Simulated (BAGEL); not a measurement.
**HF/def2-SVPD (density fitting with qzvpp-jkfit) run of C2H4OSi (SMILES O=C=C[SiH3])**

Aim: the vertical electron affinity of C2H4OSi at HF/def2-SVPD (density fitting with qzvpp-jkfit), from 2 runs. 

The results are computed with BAGEL 1.2.2.

2 further runs of the same task are left out: 1 that didn't finish, 1 set aside as unsound or not needed.

## Step 1: The molecule

C2H4OSi has 8 atoms, charge 0, and is taken as a singlet. As SMILES, `O=C=C[SiH3]`. The coordinates come from a PBE0-D4/def2-TZVP relaxation.

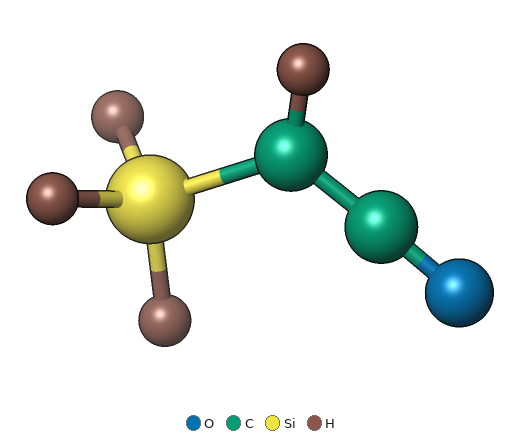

Viewed from a chosen angle; oxygen blue, carbon teal, silicon yellow, hydrogen brown.

## Step 2: A single-point energy at HF/def2-SVPD (density fitting with qzvpp-jkfit)

job.json reads:

```json
{ "bagel": [

{
  "title": "molecule",
  "basis": "def2-svpd.json",
  "df_basis": "qzvpp-jkfit",
  "angstrom": true,
  "geometry": [
    { "atom": "O", "xyz": [    1.434400,   -1.284900,    1.947200 ] },
    { "atom": "C", "xyz": [    1.186900,   -0.644700,    1.017800 ] },
    { "atom": "C", "xyz": [    0.866900,    0.072100,   -0.027300 ] },
    { "atom": "Si", "xyz": [   -0.904900,    0.278600,   -0.507900 ] },
    { "atom": "H", "xyz": [    1.678700,    0.527300,   -0.583100 ] },
    { "atom": "H", "xyz": [   -1.291100,    1.713700,   -0.489300 ] },
    { "atom": "H", "xyz": [   -1.142900,   -0.245400,   -1.878100 ] },
    { "atom": "H", "xyz": [   -1.735900,   -0.474000,    0.465000 ] }
  ]
},
{ "title": "hf" },
{ "title": "print", "file": "orbitals.molden", "orbitals": true }

]}
```

The basis set def2-SVPD is read from a file made from the Basis Set Exchange's data (not shown).

Command:

```bash
$ BAGEL_NUM_THREADS=1 BAGEL job.json > job.out
```

The log of the run:

```text
* using 1 threads per process

  ===============================================================
  ===============================================================

  *** Geometry ***

  { "atom" : "O", "xyz" : [      2.710623,     -2.428109,      3.679675 ] },
  { "atom" : "C", "xyz" : [      2.242916,     -1.218306,      1.923363 ] },
  { "atom" : "C", "xyz" : [      1.638204,      0.136249,     -0.051590 ] },
  { "atom" : "Si", "xyz" : [     -1.710013,      0.526478,     -0.959792 ] },
  { "atom" : "H", "xyz" : [      3.172283,      0.996453,     -1.101899 ] },
  { "atom" : "H", "xyz" : [     -2.439825,      3.238424,     -0.924643 ] },
  { "atom" : "H", "xyz" : [     -2.159768,     -0.463739,     -3.549095 ] },
  { "atom" : "H", "xyz" : [     -3.280376,     -0.895730,      0.878723 ] },

  Number of auxiliary basis functions:      427

  Since a DF basis is specified, we compute 2- and 3-index integrals:
    o Being stored without compression. Storage requirement is 0.048 GB

  Number of basis functions:      119
  Number of electrons      :       38

    * METHOD: MOLECULE                             0.20

  *** RHF ***

  === Nuclear Repulsion ===
   136.9770011334

      * DIIS with orbital gradients will be used.

  === RHF iteration (def2-svpd.json) ===
      0       -441.45066343          0.01426093           0.08
      1       -441.55644678          0.01140328           0.08
      2       -441.63294493          0.00203339           0.08
      3       -441.63594117          0.00071976           0.08
      4       -441.63644190          0.00020421           0.08
      5       -441.63650297          0.00009388           0.08
      6       -441.63651971          0.00005322           0.09
      7       -441.63652585          0.00001142           0.08
      8       -441.63652609          0.00000576           0.08
      9       -441.63652612          0.00000252           0.08
     10       -441.63652613          0.00000072           0.08
     11       -441.63652613          0.00000024           0.08
     12       -441.63652613          0.00000007           0.08
     13       -441.63652613          0.00000003           0.08
     14       -441.63652613          0.00000001           0.08
     15       -441.63652613          0.00000001           0.08
    * SCF iteration converged.

    * Permanent dipole moment:
           (   -0.043347,    -0.368990,     0.516247) a.u.

    * METHOD: HF                                   1.50

    * METHOD: PRINT                                0.02

  ===============================================================
```

It took 1.9 s on 1 thread of Arm Neoverse V2, shared host; peak memory 0.14 GiB.

## Step 3: The doublet anion, same level

input.json reads:

```json
{ "bagel": [

{
  "title": "molecule",
  "basis": "def2-svpd.json",
  "df_basis": "qzvpp-jkfit",
  "angstrom": true,
  "geometry": [
    { "atom": "O", "xyz": [       1.434400,      -1.284900,       1.947200 ] },
    { "atom": "C", "xyz": [       1.186900,      -0.644700,       1.017800 ] },
    { "atom": "C", "xyz": [       0.866900,       0.072100,      -0.027300 ] },
    { "atom": "Si", "xyz": [      -0.904900,       0.278600,      -0.507900 ] },
    { "atom": "H", "xyz": [       1.678700,       0.527300,      -0.583100 ] },
    { "atom": "H", "xyz": [      -1.291100,       1.713700,      -0.489300 ] },
    { "atom": "H", "xyz": [      -1.142900,      -0.245400,      -1.878100 ] },
    { "atom": "H", "xyz": [      -1.735900,      -0.474000,       0.465000 ] }
  ]
},

{ "title": "uhf", "charge": -1, "nopen": 1 },

{ "title": "print", "file": "orbitals.molden", "orbitals": true }

]}
```

The basis set def2-SVPD is read from a file made from the Basis Set Exchange's data (not shown).

Command:

```bash
$ BAGEL_NUM_THREADS=1 BAGEL input.json > input.out
```

The log of the run:

```text
* using 1 threads per process

  ===============================================================
  ===============================================================

  *** Geometry ***

  { "atom" : "O", "xyz" : [      2.710623,     -2.428109,      3.679675 ] },
  { "atom" : "C", "xyz" : [      2.242916,     -1.218306,      1.923363 ] },
  { "atom" : "C", "xyz" : [      1.638204,      0.136249,     -0.051590 ] },
  { "atom" : "Si", "xyz" : [     -1.710013,      0.526478,     -0.959792 ] },
  { "atom" : "H", "xyz" : [      3.172283,      0.996453,     -1.101899 ] },
  { "atom" : "H", "xyz" : [     -2.439825,      3.238424,     -0.924643 ] },
  { "atom" : "H", "xyz" : [     -2.159768,     -0.463739,     -3.549095 ] },
  { "atom" : "H", "xyz" : [     -3.280376,     -0.895730,      0.878723 ] },

  Number of auxiliary basis functions:      427

  Since a DF basis is specified, we compute 2- and 3-index integrals:
    o Being stored without compression. Storage requirement is 0.048 GB

  Number of basis functions:      119
  Number of electrons      :       38

    * METHOD: MOLECULE                             0.20

  *** Open-shell HF ***

  === Nuclear Repulsion ===
   136.9770011334

      * DIIS with orbital gradients will be used.

  === UHF iteration (def2-svpd.json) ===
      0       -441.30967619          0.03259977           0.17
      1       -441.43357893          0.02784107           0.17
      2       -441.49669914          0.01947816           0.17
      3       -441.56736150          0.00227350           0.17
      4       -441.56930236          0.00096702           0.17
      5       -441.57056075          0.00058666           0.17
      6       -441.57125976          0.00033020           0.17
      7       -441.57156316          0.00015926           0.17
      8       -441.57163283          0.00005470           0.17
      9       -441.57164590          0.00004311           0.17
     10       -441.57165147          0.00002483           0.17
     11       -441.57165313          0.00001757           0.17
     12       -441.57165430          0.00000887           0.17
     13       -441.57165453          0.00000421           0.17
     14       -441.57165458          0.00000221           0.17
     15       -441.57165460          0.00000121           0.18
     16       -441.57165460          0.00000054           0.17
     17       -441.57165460          0.00000029           0.17
     18       -441.57165460          0.00000018           0.17
     19       -441.57165460          0.00000009           0.17
     20       -441.57165460          0.00000006           0.17
     21       -441.57165460          0.00000003           0.17
     22       -441.57165460          0.00000002           0.17
     23       -441.57165460          0.00000001           0.17
    * SCF iteration converged.

    * S^2 (UHF) is 0.7720

    * Permanent dipole moment:
           (    0.769415,    -0.447888,     0.714362) a.u.

    * METHOD: UHF                                  4.32

    * METHOD: PRINT                                0.02

  ===============================================================
```

Wall time 4.8 s (1 thread of Arm Neoverse V2, shared host); peak memory 0.14 GiB.

## Step 4: Summary of results

At HF/def2-SVPD (density fitting with qzvpp-jkfit):

```
                                         quantity          value
                    singlet C2H4OSi: total energy  -441.63653 Eh
                   singlet C2H4OSi: dipole moment         1.62 D
                     singlet C2H4OSi: HOMO energy      -10.09 eV
                     singlet C2H4OSi: LUMO energy        2.17 eV
                   singlet C2H4OSi: HOMO–LUMO gap       12.26 eV
                      doublet anion: total energy  -441.57165 Eh
                              doublet anion: ⟨S²⟩          0.772
vertical electron affinity (to the doublet anion)      -1.765 eV
```

In words: The anion lies 1.77 eV (41 kcal/mol) above the neutral: the electron isn't bound at this level, and such a value depends on the basis. Hartree–Fock misses the correlation that binds many anions.
